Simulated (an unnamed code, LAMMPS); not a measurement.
# A ladder of settings on liquid hydrogen fluoride at 273 K (184 atoms), part 4 of 4

One fixed geometry of liquid hydrogen fluoride at 273 K (184 atoms) is solved on a ladder of settings. A setting counts as converged where the r.m.s. difference of forces stays under 1 % of the r.m.s. force.

unnamed code; Kohn-Sham DFT, PBE, PAW (set soft_2), plane waves.

The cell: 92 F and 92 H. The starting topology of bonds comes from the classical model. Only the Γ point is sampled, in a cell whose shortest periodic width is 15 Å.

So far. Step 9 (Functional r2SCAN (500 eV)): Forces differ from the reference by 271 meV/Å r.m.s., 39 % of their size; the pressure by -1.3 GPa and the gap by +1.0 eV. It took 78 s and 10 cycles; the reference's time can't be set against it, since the two runs asked for unlike analyses. Step 10 (Functional HSE06): Forces differ from the reference by 361 meV/Å r.m.s., 53 % of their size; the pressure by -1.3 GPa and the gap by +2.2 eV.

## 11. Support functions medium

The cell is solved in localised support functions. Besides, the program derives a nominal cutoff of 631 eV for this run, against the reference's 420.

This step: Kohn-Sham DFT, PBE, PAW (set soft_2), localised support functions (medium) (unnamed code).

Contents of input.yaml:

```yaml
crystal:
  lattice:
    - [14.50261, 0.0, 0.0]
    - [0.0, 14.50261, 0.0]
    - [0.0, 0.0, 14.50261]
  atoms:
    [... the 184 atom lines of step 3 ...]
kpoints:
  mp_grid: { grid: [1, 1, 1] }
hamiltonian:
  xc: pbe
scf:
  occupations: { method: gaussian, width: 0.05 }
  eigensolver: { kind: { support_functions: { accuracy: medium } } }
  mixing: { beta: 0.4 }
  max_iter: 150
output:
  forces: true
  stress: true
  populations: true
  dos:
    method: { smearing: { sigma: 0.08 } }
    de: 0.1
    projected: { site_lists: { F: [F], H: [H] } }
  eigenvalues: true
```

Launch:

```
> dft run input.yaml --threads 16 --pin off --max-ram 31232MiB --backend cpu --events-out ev --progress --plain --runs-dir out
```

Numbers of over 12 decimals in the logs are rounded to 6 here.

Log:

```text
[...]
Crystal: 184 atoms, lattice volume = 3050.272 Å³
Basis set: ecut = 631 eV, 109931 PW (Γ), exchange–correlation on 240×240×240 points (8 copies of the dense FFT grid, shifted against one another)
Bands: 442, of which v1, the nominal top of the filled ones, is band 368 counted from 1 (367 counted from 0)
Symmetry: 1 space group operations
k-points: 1
[...]
SCF iter   1: F=—  HF=-75822.048341 eV  |F-HF|=—  |Δ(HF+E_count)|=         —  Δρ=7.25e-2  dr2=8.45e1  ethr=1.00e-1
[...]
SCF iter  12: F=—  HF=-75849.268997 eV  |F-HF|=—  |Δ(HF+E_count)|=   2.17e-3  Δρ=1.51e-5  dr2=3.72e-6  ethr=1.84e-9  κ⁻¹=2.2e-7(r=7)
SCF iter  13: F=-75849.270660 eV  HF=-75849.270660 eV  |F-HF|=2.07e-7  |Δ(HF+E_count)|=   1.66e-3  Δρ=4.92e-6  dr2=4.60e-7  ethr=5.06e-10
SCF 1 converged in 13 iterations: F = -75849.287712 eV  dr2 = 4.60e-7
[...]
SCF converged after 13 iterations
[...]
Free energy (F): -75849.287712 eV
[...]
Internal energy: -75849.287712 eV  (E = F + TS)
E sigma→0 (E₀):  -75849.287712 eV
Fermi energy:    -2.332414 eV
[...]
Σ components = -75849.287712   (vs F -75849.287712, Δ=0.00e0)
--- Forces (eV/Å), atoms counted from 1 ---
  atom   1  F     -1.35962542     1.10093800    -0.99531187
  atom   2  H      0.62786605    -0.13024267     0.38605751
  atom   3  F      1.36879717    -0.19796624    -0.05421270
  atom   4  H     -1.01757051     0.03623327    -0.19397411
[...]
atom 184  H     -0.58304146    -0.40692284    -0.51893744
  max |Σ_I F_I| component: 4.25e-3 eV/Å
--- Stress (GPa, compression-positive) ---
        3.266112      -0.191000       0.248015
       -0.191000       2.623636      -0.330929
        0.248016      -0.330930       3.480300
  P = ⅓ Tr σ = 3.1233 GPa (31.233 kbar)
--- Band table (eV) ---
[...]
--- Löwdin populations: 184 sites ---
  site symbol       q [e]
     0      F      7.4481
     1      H      0.5112
     2      F      7.4208
[...]
183      H      0.5054
  spilling = 0.006774 (of n_electrons = 736.000000)
[...]
```

It took 2.4 min on 16 threads of Arm Neoverse N1, shared host; peak memory 7.1 GiB.

Keys that differ from the reference: support_functions.accuracy = "medium", scf.max_iter = 150 and scf.mixing.beta = 0.4.

Forces differ from the reference by 16 meV/Å r.m.s., 2.3 % of their size, over a tolerance of 1 %; the energy by -7.3 meV/atom and the pressure by -0.052 GPa. It took 2.4 min and 13 cycles; the reference's time can't be set against it, since the two runs asked for unlike analyses. The two runs also began from different starting densities, which bears on cycles and time.

## 12. Changed: basis.ecutwfc = "44.1 Ry"

Changed here: basis.ecutwfc = "44.1 Ry".

This step: Kohn-Sham DFT, PBE, PAW (set soft_2), plane waves (unnamed code).

input.yaml, the sections that differ from step 11:

```yaml
scf:
  occupations: { method: gaussian, width: 0.05 }
output:
  forces: true
  stress: true
  populations: true
  dos:
    method: { smearing: { sigma: 0.15 } }
    de: 0.1
    projected: { site_lists: { F: [F], H: [H] } }
  eigenvalues: true
basis:
  ecutwfc: "44.1 Ry"
# crystal, kpoints, hamiltonian: as in step 11
```

Log:

```text
[...]
Crystal: 184 atoms, lattice volume = 3050.272 Å³
Basis set: ecut = 600.011067 eV, 101673 PW (Γ), exchange–correlation on 240×240×240 points (8 copies of the dense FFT grid, shifted against one another)
Bands: 552, of which v1, the nominal top of the filled ones, is band 368 counted from 1 (367 counted from 0)
Symmetry: 1 space group operations
[...]
k-points: 1
[...]
SCF iter   1: F=—  HF=-75849.022053 eV  |F-HF|=—  |Δ(HF+E_count)|=         —  Δρ=4.13e-3  dr2=4.27e-1  ethr=1.77e-3  ⟨swp⟩=6.0  Hψ=2350  notcnv=0  defer=76
[...]
SCF iter   8: F=—  HF=-75848.887307 eV  |F-HF|=—  |Δ(HF+E_count)|=   7.77e-6  Δρ=5.05e-6  dr2=5.11e-7  ethr=3.83e-10  ⟨swp⟩=3.0  Hψ=769  notcnv=0  defer=177
SCF iter   9: F=-75848.887309 eV  HF=-75848.887309 eV  |F-HF|=3.78e-7  |Δ(HF+E_count)|=   1.46e-6  Δρ=1.51e-6  dr2=5.85e-8  ethr=1.36e-11  ⟨swp⟩=17.0  Hψ=3906  notcnv=0
SCF 1 converged in 9 iterations: F = -75848.887309 eV  dr2 = 5.85e-8
[...]
SCF converged after 9 iterations
Free energy (F): -75848.887309 eV
[...]
Internal energy: -75848.887309 eV  (E = F + TS)
E sigma→0 (E₀):  -75848.887309 eV
Fermi energy:    -2.332321 eV
[...]
Σ components = -75848.887309   (vs F -75848.887309, Δ=0.00e0)
--- Forces (eV/Å), atoms counted from 1 ---
  atom   1  F     -1.36737950     1.10787382    -0.99990485
  atom   2  H      0.63448486    -0.13666594     0.39047326
  atom   3  F      1.37849195    -0.19630529    -0.04880877
  atom   4  H     -1.02734629     0.03374308    -0.20057245
[...]
atom 184  H     -0.59307765    -0.40928400    -0.52549042
  max |Σ_I F_I| component: 3.97e-5 eV/Å
--- Stress (GPa, compression-positive) ---
        3.288288      -0.192793       0.249685
       -0.192793       2.641970      -0.334603
        0.249685      -0.334603       3.503857
  P = ⅓ Tr σ = 3.1447 GPa (31.447 kbar)
--- Band table (eV) ---
[...]
--- Löwdin populations: 184 sites ---
  site symbol       q [e]
     0      F      7.4482
     1      H      0.5112
     2      F      7.4209
[...]
183      H      0.5054
  spilling = 0.006776 (of n_electrons = 736.000000)
```

Run time: 51 s. Hardware: 16 threads; peak memory 6.9 GiB.

Forces differ from the reference by 10 meV/Å r.m.s., 1.5 % of their size, over a tolerance of 1 %; the energy by -5.1 meV/atom and the pressure by -0.030 GPa. It took 51 s and 9 cycles; the reference's time can't be set against it, since the two runs asked for unlike analyses. This is the tighter run, so the reference isn't converged in this setting (nor is this run shown to be).

## 13. What each setting buys

Each row is set against the plane-wave reference (Kohn-Sham DFT, PBE, PAW (set soft_2), plane waves; r.m.s. force component 0.686 eV/Å). Energies are set beside the reference only for runs with its functional, potentials and electron count. The program adds a Pulay correction for the finite basis to its stress, so pressure follows the cutoff otherwise than in a code without one. Times are for 16 threads of Arm Neoverse N1, shared host. The reference's time includes grids, which some other runs skip.

```csv
run,"Δ force, r.m.s. (meV/Å)",share of r.m.s. force (%),Δ energy (meV/atom),Δ pressure (GPa),Δ gap (eV),cycles,time,host memory (GiB)
reference,-,-,-,-,-,9,36 s,4.4
support functions high,15.9,2.31,-7.34,-0.0511,4.0e-4,20,14 min,29
cutoff 300 eV,72.0,10.5,341,-0.0657,-0.0041,8,25 s,2.9
"charge +1 (smearing 0.025 eV, spin polarised)",53.0,7.73,-,-,-,80,4.6 min,7.8
own harder PAW set (1050 eV),30.9,4.50,-,-0.081,2.0e-4,10,2.3 min,15
spin polarised §,0.015,0.0022,0,1.0e-4,2.0e-4,10,37 s,5.1
functional r2SCAN (500 eV),271,39.5,-,-1.32,1.03,10,78 s,8.7
functional HSE06,361,52.6,-,-1.34,2.20,18,12 min,12
support functions medium,15.8,2.30,-7.26,-0.0516,1.0e-4,13,2.4 min,7.1
basis.ecutwfc = "44.1 Ry",10.1,1.47,-5.08,-0.0303,-2.0e-4,9,51 s,6.9
```

§ No starting moments were typed, so this run doesn't test for magnetism.

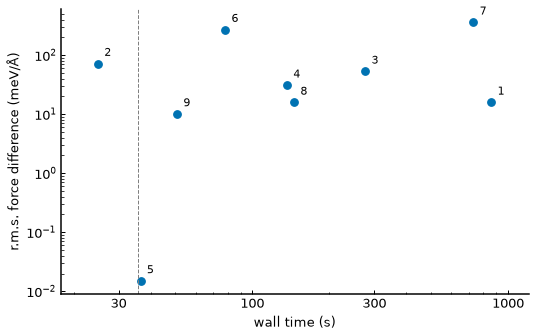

Force difference from the reference against wall time; the dashed line marks the reference's time. Points: 1 support functions high; 2 cutoff 300 eV; 3 charge +1 (smearing 0.025 eV, spin polarised); 4 own harder PAW set (1050 eV); 5 spin polarised; 6 functional r2SCAN (500 eV); 7 functional HSE06; 8 support functions medium; 9 basis.ecutwfc = "44.1 Ry".

## 14. What the reference run shows

The comparisons rest on this run, so its electronic structure is set out here.

Length of the force by element:

```csv
element,coordination,atoms,mean length of the force (eV/Å),spread,least,most
F,all,92,1.28,0.587,0.362,3.04
H,all,92,0.785,0.461,0.141,2.12
```

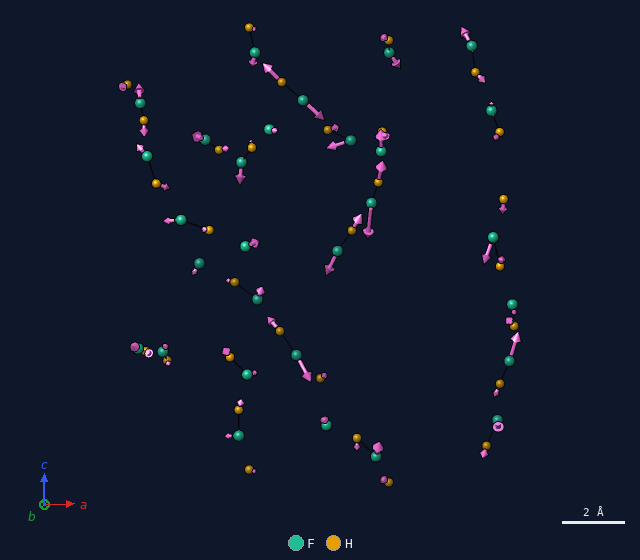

Forces as arrows; the longest in the cell is 3.04 eV/Å. Drawn is a stretch of 12 Å of the 15 Å that the cell measures along a and a slice 4 Å thick, seen along the normal of the ac plane. Bonds to atoms that aren't drawn are left out.

Löwdin charges by element (they lack the spilled electrons, 0.027 e an atom on average):

```csv
element,coordination,atoms,mean charge (e),spread,least,most
F,all,92,-0.438,0.0199,-0.491,-0.394
H,all,92,0.492,0.0076,0.478,0.52
```

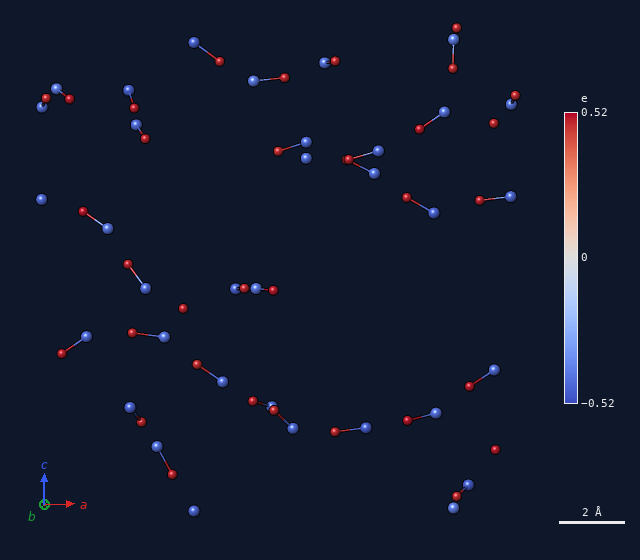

Atoms coloured by Löwdin charge. Drawn is a slice 4 Å thick, seen along the normal of the ac plane. Bonds to atoms that aren't drawn are left out.

Density of states as counts of states in windows of 1 eV (from the Fermi level), total and the larger projections:

```csv
from (eV),to (eV),total,F p,H s
-18,-13,0.0,0.0,0.0
-13,-12,1.1,0.8,0.2
-12,-11,34.2,25.2,7.1
-11,-10,29.0,21.8,5.2
-10,-9,28.6,22.3,4.0
-9,-8,20.3,16.5,2.1
-8,-7,28.0,23.9,2.0
-7,-6,35.3,32.2,1.2
-6,-5,124.3,123.0,0.4
-5,-4,219.2,218.2,0.2
-4,-3,31.9,31.8,0.0
-3,3,0.0,0.0,0.0
3,4,2.0,0.0,1.2
4,5,12.0,0.4,6.6
```

Between -26 and -18 eV lie 175 more states.

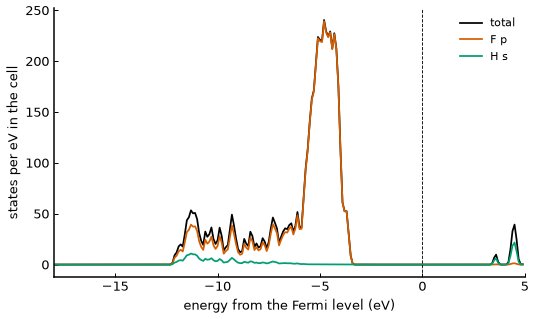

Total and projected density of states, with the broadening of the input.

The levels nearest the highest filled one (over half full), pooled over k-points and spins:

```csv
level less the highest filled one (eV),occupation
-0.187,2
-0.183,2
-0.125,2
-0.115,2
-0.0657,2
0,2
7.15,0
7.92,0
7.99,0
8.04,0
8.07,0
8.12,0
```

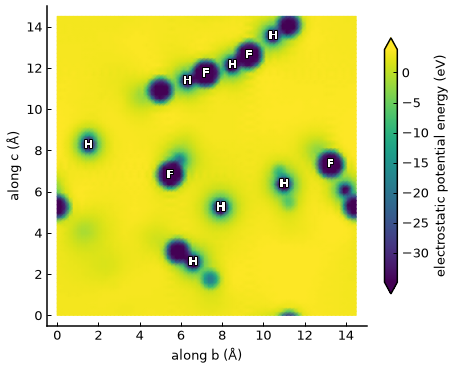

Electrostatic potential energy in the bc plane at fractional x = 0.200, with atoms of F and H within 0.2 Å of it. With pseudopotentials it is smooth inside the atoms' cores, unlike the true potential.

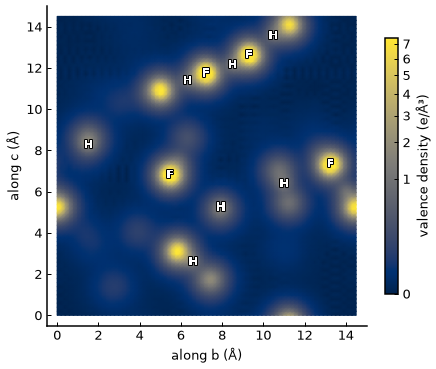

Valence density in the bc plane at fractional x = 0.200, with atoms of F and H within 0.2 Å of it. It is the smooth field of the valence electrons, not physical close to the nuclei. The colour scale is stretched toward low values.

Mean Löwdin charges: F -0.44, H +0.49 e (they miss 0.67 % of the electrons, so they add up to more than the cell's charge). The largest share in the top eV of filled states is F p (100 % of the projected weight), and in the lowest eV of empty states H s (80 % of the projected weight).

## 15. Distances and neighbours

Bonds and neighbours are counted at the geometry of the runs.

Density 1.00 g/cm³, 16.58 Å³ an atom.

Pair distribution functions g(r), in bins of 0.2 Å:

```csv
r (Å),total,F-F,F-H,H-H
0.90,6.80,0.00,13.55,0.00
1.10,0.33,0.00,0.65,0.00
1.30,2.08,0.00,4.17,0.00
1.50,1.28,0.00,2.56,0.00
1.70,0.03,0.00,0.05,0.00
1.90,0.04,0.00,0.04,0.08
2.10,0.36,0.12,0.03,1.26
2.30,1.85,3.83,0.11,3.33
2.50,0.49,0.99,0.12,0.75
2.70,0.44,0.43,0.45,0.43
2.90,0.70,0.75,0.73,0.60
3.10,1.10,0.97,1.32,0.80
3.30,1.25,0.95,1.61,0.78
3.50,1.20,0.83,1.46,1.05
3.70,1.12,0.88,1.32,0.95
3.90,0.97,0.95,0.99,0.97
4.10,1.05,0.99,1.08,1.06
4.30,1.16,1.35,0.96,1.36
4.50,1.11,1.56,0.76,1.36
4.70,1.07,1.27,0.91,1.18
4.90,0.77,0.69,0.79,0.84
5.10,1.04,0.94,1.11,1.01
5.30,0.95,0.78,1.10,0.81
5.50,0.99,0.91,1.11,0.84
5.70,0.86,0.80,0.91,0.82
5.90,0.96,1.03,0.97,0.90
6.10,1.03,1.08,0.96,1.12
6.30,1.00,0.97,0.99,1.02
```

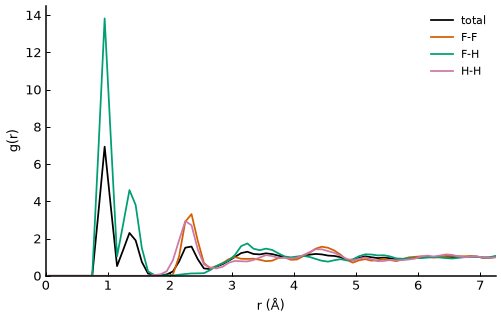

Pair distribution functions, lightly smoothed.

A closer look about F41, which bears the longest force: 10 atoms, nearest first, numbered in the order of the input, with positions taken from that point.

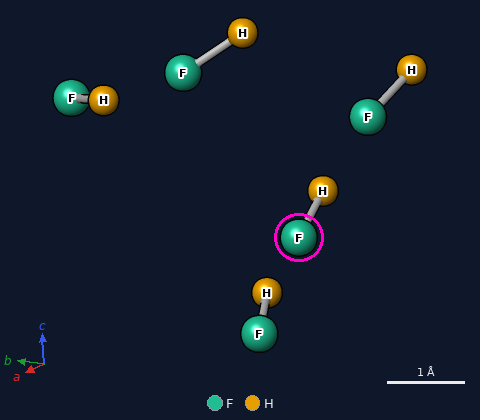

The atoms of the table, within 3.5 Å (arrows a, b, c point along x, y, z); some may hide others; the central atom is ringed.

```csv
atom,x,y,z,distance (Å),Löwdin charge (e),Fx,Fy,Fz (eV/Å)
F41,0.00,0.00,0.00,0.00,-0.46,-0.14,1.65,-2.55
H42,0.19,-0.53,0.73,0.92,0.50,0.20,-1.18,1.54
H92,-0.57,0.90,-0.97,1.45,0.50,0.57,-0.66,1.13
F31,0.23,-1.30,1.81,2.25,-0.44,-0.08,-0.95,1.47
F91,-1.01,1.33,-1.68,2.37,-0.45,-0.70,0.61,-1.60
F19,-0.53,2.01,1.88,2.81,-0.43,-1.53,-0.11,-0.47
H20,-1.32,1.57,2.27,3.06,0.50,0.67,0.39,0.15
H72,0.81,2.40,1.80,3.11,0.49,-0.50,-0.48,0.40
H32,0.22,-2.00,2.52,3.22,0.50,0.36,0.54,-0.46
F71,1.72,2.30,2.07,3.55,-0.44,1.15,0.07,-0.37
```

## 16. Outcome

| Item | Value |
| --- | --- |
| free energy per atom | -412.2171 eV/atom |
| pressure | 3.175 GPa |
| r.m.s. force component | 0.686 eV/Å |
| gap (highest filled to lowest empty level) | 7.152 eV |
| wall time of the 10 DFT runs | 40 min |

In words: Tightening the reference moves its forces by 1.5 % with a cutoff of 600.011 eV, so it isn't converged in the basis. No finished run tests a denser k-mesh on its own, so convergence there is open. Of the other numerical variants, support functions medium (2.3 %), support functions high (2.3 %) and cutoff 300 eV (10 %) lie over 1 %. Among the changes of functional, dispersion, potentials or spin set against this reference that can be judged, functional HSE06 moves the forces most, by 361 meV/Å r.m.s. (53 %). Left aside here: spin polarised (0.015 meV/Å). At 184 atoms the fastest of the runs at a preset level, support functions medium, takes roughly 4.1 times the time of plane waves (whose run also made extra analyses, so the like-for-like ratio is larger), in 13 SCF cycles against 9. In energy the support functions at preset levels lie below plane waves at 420 eV. Their grid holds more waves than that cutoff, so part of the difference is likely the reference's own basis error. The gap changes by +2.20 eV with HSE06.

In the run with charge +1 (smearing 0.025 eV, spin polarised): the moment of 0.58 μB falls short of a whole electron because smearing spreads the odd electron over both spins. In the reference run: filled and empty levels are parted by 7.15 eV (at Γ alone); a semilocal functional tends to put such gaps too low. In a disordered cell it changes from sample to sample and from frame to frame.

**Limits.** In the spin-polarised runs the search for a state of lower energy was switched off. The force components of 0.69 eV/Å r.m.s. hold both thermal displacement and the mismatch between the potential that made the cell and DFT. The pressure of 3.2 GPa is that of one thermal frame, in which the classical model's bond lengths enter as well as the volume, without the kinetic term and with the strain of bonds inside molecules. Charged cells carry a uniform neutralising background, with no correction for images.

Against the measurements quoted at the start:

```csv
quantity,measured,this cell,difference,method of the measurement
nearest F–H distance,0.958 Å,0.97 Å,+1.3 %,neutron diffraction
nearest F–F distance,2.56 Å,2.32 Å,-9.4 %,neutron diffraction
```

The cell differs from the measured distances by up to 9.4 %. Distances of this cell are positions of the first main peak of g(r), or bond means where the peak is narrow; means over all bonds within a cutoff lie farther out for broad shells. The network comes from the model that made the cell; DFT did not move the atoms, so distances and counts test that model.

[Logs are printed without paths, hosts, clocks, repeated set-up lines and the standing remarks that a program may print on its own settings, such as how far it seeks lower states.]

[Hosts, paths, dates, database ids (printed as entryN), source tags and the programs' standing remarks are cut or masked in the printed files.]
